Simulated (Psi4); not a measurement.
# AlNH3O (SMILES [NH2][Al][OH]) at UHF/cc-pVQZ (density fitting, sweep point 5)

Aim: the vertical doublet–quartet gap of AlNH3O at UHF/cc-pVQZ (density fitting, sweep point 5), from 2 runs. 

The calculation is run with Psi4 1.11.

## 1. Starting point

The species is AlNH3O (6 atoms), meant as a doublet with charge 0. SMILES: `[NH2][Al][OH]`. Geometry: relaxed at PBE0-D4/def2-TZVP. This is one conformer, not always the lowest.

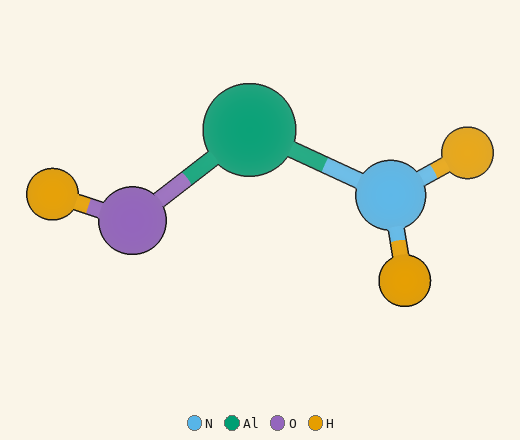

The structure, seen from a chosen angle (nitrogen blue, aluminium teal, oxygen purple, hydrogen amber).

## 2. A single-point energy at UHF/cc-pVQZ (density fitting, sweep point 5)

job.py reads:

```python
import psi4

psi4.set_memory(1600000000)
psi4.set_num_threads(1)
psi4.set_output_file('run.log', False)

geom = psi4.geometry("""
0 2
N     -0.923900     0.240200    -0.760800
Al     0.595200     0.601300     0.070700
O      1.194100    -0.618500     1.101200
H     -1.434300    -0.623600    -0.657200
H     -1.394700     0.861600    -1.396800
H      2.005700    -0.525100     1.596800
symmetry c1
""")

psi4.set_options({
    'basis': 'cc-pVQZ',
    'reference': 'uhf',
    'puream': True,
    'scf_type': 'df',
    'maxiter': 100,
})

result = psi4.energy('hf', molecule=geom)
print(f'total energy {result:.8f} hartree = {result * 27.211386:.5f} eV')
```

Run with:

```
$ python job.py
```

run.log:

```text
[...]
  Running in c1 symmetry.
[...]
  Nuclear repulsion =   93.731213434316217
[...]
  Multiplicity = 2
[...]
  Nalpha       = 16
  Nbeta        = 15
[...]
    Number of basis functions: 259
[...]
   @DF-UHF iter   1:  -372.87631589523323   -9.67690e-01   2.94116e-03 ADIIS/DIIS
[...]
   @DF-UHF iter   9:  -373.12326837420687   -1.25771e-07   3.14930e-07 DIIS
[...]
   @S^2 Observed:                7.525720766E-01
[...]
    Orbital Energies [Eh]
    ---------------------
    Alpha Occupied:
       1A    -58.465546     2A    -20.529289     3A    -15.519766
       4A     -4.882384     5A     -3.198417     6A     -3.195255
       7A     -3.192753     8A     -1.300410     9A     -1.104936
      10A     -0.679220    11A     -0.635826    12A     -0.575638
      13A     -0.532101    14A     -0.493602    15A     -0.395982
      16A     -0.310351
    Alpha Virtual:
      17A      0.062651    18A      0.079840    19A      0.099586
      20A      0.133316    21A      0.178436    22A      0.180133
      23A      0.181980    24A      0.204844    25A      0.239127
[...]
  @DF-UHF Final Energy:  -373.12326837420687
   => Energetics <=
    Nuclear Repulsion Energy =             93.7312134343162171
    One-Electron Energy =                -704.1044717101431161
    Two-Electron Energy =                 237.2499899016199549
    Total Energy =                       -373.1232683742068730
  UHF NO Occupations:
  HONO-2 :   14  A 1.9995274
  HONO-1 :   15  A 1.9994079
  HONO-0 :   16  A 1.0000000
  LUNO+0 :   17  A 0.0005921
  LUNO+1 :   18  A 0.0004726
[...]
 Multipole Moments:
 ------------------------------------------------------------------------------------
     Multipole            Electronic (a.u.)      Nuclear  (a.u.)        Total (a.u.)
 ------------------------------------------------------------------------------------
 L = 1.  Multiply by 2.5417464519 to convert [e a0] to [Debye]
 Dipole X            :          2.0939800           -1.9880953            0.1058847
 Dipole Y            :          1.4835947           -1.1262401            0.3573546
 Dipole Z            :          0.6376233           -0.7510462           -0.1134229
 Magnitude           :                                                    0.3895878
[...]
```

Standard output:

```text
total energy -373.12326837 hartree = -10153.20128 eV
```

Run time: 6.3 s. Hardware: 1 thread of Intel Xeon at 2.60GHz (Ice Lake), shared host; peak memory 0.59 GiB.

## 3. The quartet

alh3no.py reads:

```python
import psi4

psi4.set_memory(1600000000)
psi4.set_num_threads(1)
psi4.core.set_output_file('psi4.out', False)

molecule = psi4.geometry("""
0 4
N     -0.923900     0.240200    -0.760800
Al     0.595200     0.601300     0.070700
O      1.194100    -0.618500     1.101200
H     -1.434300    -0.623600    -0.657200
H     -1.394700     0.861600    -1.396800
H      2.005700    -0.525100     1.596800
symmetry c1
""")

psi4.set_options(dict(reference='uhf', puream=True, scf_type='df', maxiter=100))

e, wfn = psi4.energy('scf/cc-pVQZ', return_wfn=True)
print(f'total energy {e:.8f} hartree = {e * 27.211386:.5f} eV')
```

Run with:

```
$ python alh3no.py
```

psi4.out:

```text
[...]
  Running in c1 symmetry.
[...]
  Nuclear repulsion =   93.731213434316217
[...]
  Multiplicity = 4
[...]
  Nalpha       = 17
  Nbeta        = 14
[...]
    Number of basis functions: 259
[...]
   @DF-UHF iter   1:  -372.79075129132247   -8.82125e-01   2.38542e-03 ADIIS/DIIS
[...]
   @DF-UHF iter   9:  -372.96704648182305   -2.97716e-07   5.15843e-07 DIIS
[...]
   @S^2 Observed:                3.760876050E+00
[...]
    Orbital Energies [Eh]
    ---------------------
    Alpha Occupied:
       1A    -58.451411     2A    -20.504834     3A    -15.718254
       4A     -4.870109     5A     -3.186083     6A     -3.185122
       7A     -3.181434     8A     -1.323523     9A     -1.280489
      10A     -0.806664    11A     -0.748562    12A     -0.677846
      13A     -0.646161    14A     -0.512528    15A     -0.486866
      16A     -0.316469    17A     -0.166121
    Alpha Virtual:
      18A      0.053052    19A      0.084287    20A      0.121079
      21A      0.131908    22A      0.156244    23A      0.167434
      24A      0.203827    25A      0.219611    26A      0.227946
[...]
  @DF-UHF Final Energy:  -372.96704648182305
   => Energetics <=
    Nuclear Repulsion Energy =             93.7312134343162171
    One-Electron Energy =                -702.8151380333135876
    Two-Electron Energy =                 236.1168781171742808
    Total Energy =                       -372.9670464818230471
  UHF NO Occupations:
  HONO-2 :   15  A 1.0000000
  HONO-1 :   16  A 1.0000000
  HONO-0 :   17  A 1.0000000
  LUNO+0 :   18  A 0.0032007
  LUNO+1 :   19  A 0.0009491
[...]
 Multipole Moments:
 ------------------------------------------------------------------------------------
     Multipole            Electronic (a.u.)      Nuclear  (a.u.)        Total (a.u.)
 ------------------------------------------------------------------------------------
 L = 1.  Multiply by 2.5417464519 to convert [e a0] to [Debye]
 Dipole X            :          0.1392551           -1.9880953           -1.8488401
 Dipole Y            :          0.5955851           -1.1262401           -0.5306550
 Dipole Z            :         -0.2139064           -0.7510462           -0.9649526
 Magnitude           :                                                    2.1519615
[...]
```

Standard output:

```text
total energy -372.96704648 hartree = -10148.95027 eV
```

Wall time 6.6 s (1 thread of Intel Xeon at 2.60GHz (Ice Lake), shared host); peak memory 0.59 GiB.

## 4. Outcome

Level: UHF/cc-pVQZ (density fitting, sweep point 5).

| quantity | value |
| --- | --- |
| doublet: total energy | -373.12327 Eh |
| doublet: dipole moment | 0.99 D |
| doublet: HOMO energy (highest over α and β) | -8.45 eV |
| doublet: LUMO energy (lowest over α and β) | 0.94 eV |
| doublet: ⟨S²⟩ | 0.753 |
| quartet: total energy | -372.96705 Eh |
| quartet: dipole moment | 5.47 D |
| quartet: HOMO energy (highest over α and β) | -4.52 eV |
| quartet: LUMO energy (lowest over α and β) | -0.69 eV |
| quartet: ⟨S²⟩ | 3.761 |
| vertical energy of the quartet above the doublet | 4.251 eV |

**Reading.** At this shape the quartet lies 4.25 eV (410 kJ/mol) above the doublet.
